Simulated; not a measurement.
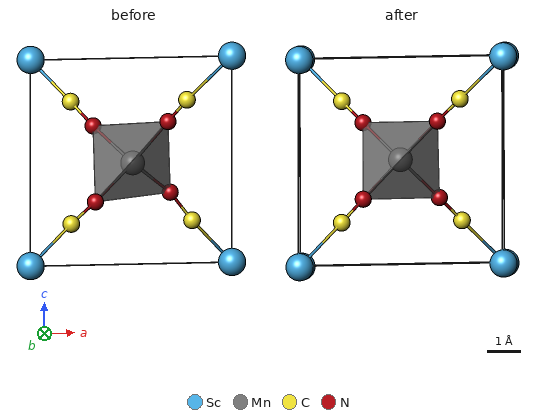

The structure of solid ScMnC4N4 (a generated structure, set up in P1) (coarse preliminary run) before (left) and after (right) a relaxation, at one scale.

The picture is a polyhedral view of the cell of the calculation, seen along the b axis.

These are results of DFT PBE, scalar-relativistic, plane waves, PAW, not measurements. Settings: plane-wave cutoff 420 eV; k-point mesh 4 × 4 × 4; occupations gaussian; smearing width 0.2 eV; collinear spin; cell and atoms relaxed; force threshold 0.025 eV/Å; at most 60 steps.

Question: Summarise the run.

Answer: The run was cut off at its time limit before the relaxation converged, so the last structure is only a point on the way. An N atom moves most relative to the cell: 0.22 Å along [−1 −2 −3]. By element the largest moves are N 0.22 Å, Mn 0.11 Å, C 0.11 Å, Sc 0.06 Å. The volume changes by +2.8 %, with a 6.127 → 6.203 Å (+1.2 %), b 6.214 → 6.277 Å (+1.0 %), c 6.268 → 6.299 Å (+0.5 %), α 89.3° → 89.0°, β 88.8° → 89.1°, γ 91.9° → 90.9°. Some distances before and after: Mn–N 1.877 → 2.000 Å, C–Sc 2.142 → 2.253 Å, C–N 1.067 → 1.174 Å, C–Sc 2.352 → 2.248 Å. Among the angles between lasting bonds that change: Mn–N–C 160.7° → 179.1°, Sc–C–N 167.4° → 179.2°, N–Mn–N 115.3° → 107.9°. The space group stays P1 (No. 1). Over 4 geometry steps the energy falls by 141 meV per atom. Largest force component: 9.4 eV/Å at the start, 0.49 eV/Å at the end. Pressure: 1.36 GPa at the start and −0.25 GPa at the end. The run took 9.3 min on 1 thread of Arm Neoverse V2, with other jobs on the host, peak memory 0.83 GiB.
